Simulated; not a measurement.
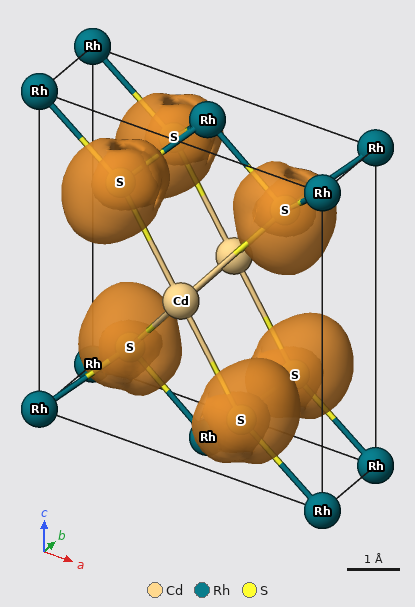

Figure. CdRh$_{2}$S$_{4}$. Isosurface of the ELF at 0.75 (orange), seen slightly off an axis. Only the valence region is drawn (cores and ρ < 0.01 e/Å³ removed). Sticks mark near contacts.

Space group P2/m; a cell that goes back to a database of computed crystals (as listed there, or changed since), not necessarily the ambient phase; started from the CaY2Te4-10 prototype, which need not be the ambient phase; computed without spin polarisation.

Method: DFT, PBEsol, plane waves, PAW.

> What do the ELF domains correspond to?

The ELF exceeds this value in four regions wrapped around S (the valence shell of each), counted in one cell of 7 atoms. Any copies at cell faces, edges or corners count once.

Values along some short contacts:
Rh–S (2.33 Å): the ELF peaks at about 0.90 in the valence shell of S, 0.8 Å from its nucleus, and is about 0.40 at the midpoint. Cd–S (2.62 Å): the ELF peaks at about 0.85 in the valence shell of S, 0.8 Å from its nucleus, and drops to about 0.15 between the two atoms.

Cost: the PBEsol relaxation behind this (7 atoms in its input) took 46 s on 4 threads of Arm Neoverse V1, with a peak memory of 0.65 GiB. The command was `dft run input.yaml --threads 4 --pin off --max-ram 4608MiB --backend cpu --events-out ev --progress --plain --runs-dir out`. The host was shared, so the time is rough. The program was a development build.
